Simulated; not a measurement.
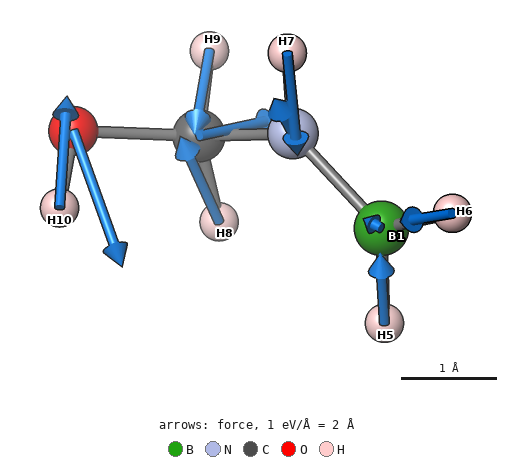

Starting geometry of CH6BNO with the computed forces as blue arrows. Style: ball-and-stick. Shown at a tilt.

The start comes from PBE-D4/def2-SVP.

Level of theory: RKS PBE0-D4/def2-TZVP.

Input file:
```yaml
crystal:
  periodic: [false, false, false]
  atoms:
    - {symbol: B, position_ang: [-1.108162, 0.992268, -0.543475]}
    - {symbol: N, position_ang: [-0.096042, 0.545331, 0.312420]}
    - {symbol: C, position_ang: [0.380353, -0.818527, 0.466600]}
    - {symbol: O, position_ang: [1.733226, -0.973099, 0.115694]}
    - {symbol: H, position_ang: [-1.693457, 0.172138, -1.229248]}
    - {symbol: H, position_ang: [-1.373072, 2.178640, -0.579970]}
    - {symbol: H, position_ang: [0.422895, 1.214141, 0.891032]}
    - {symbol: H, position_ang: [-0.306345, -1.467206, -0.125858]}
    - {symbol: H, position_ang: [0.317611, -1.130536, 1.531184]}
    - {symbol: H, position_ang: [1.806094, -0.764251, -0.835380]}
basis:
  gaussian: {orbitals: def2-TZVP}
hamiltonian: {xc: pbe0, dispersion: d4}
relax: {f_tol: 0.005, max_steps: 150}
```

Command:
```bash
dft run in.yaml --threads 2 --pin off --events-out ev --progress --plain --max-ram 4352MiB
```

What follows when this structure is relaxed?

It isn't relaxed: the largest force vector, on O4, is 0.83 eV/Å. The final displacements follow the starting forces only in part (cosine between the two patterns 0.48). After 7 geometry steps the energy has fallen by 0.043 eV. The largest force component goes from 0.72 to 0.003 eV/Å. The largest move after the best rigid fit is that of H5, 0.052 Å. Largest moves by element: H 0.052 Å, O 0.039 Å, B 0.023 Å, C 0.018 Å, N 0.007 Å. Near-neighbour distances that change, for instance: B1–H5 1.219 → 1.198 Å, C3–H8 1.115 → 1.095 Å, C3–H9 1.111 → 1.093 Å, N2–H7 1.025 → 1.010 Å.

Cost: the PBE0-D4/def2-TZVP relaxation behind this (10 atoms in its input) took 27 s on 2 threads of Arm Neoverse V1. The host was shared with other jobs. The program was a development build.
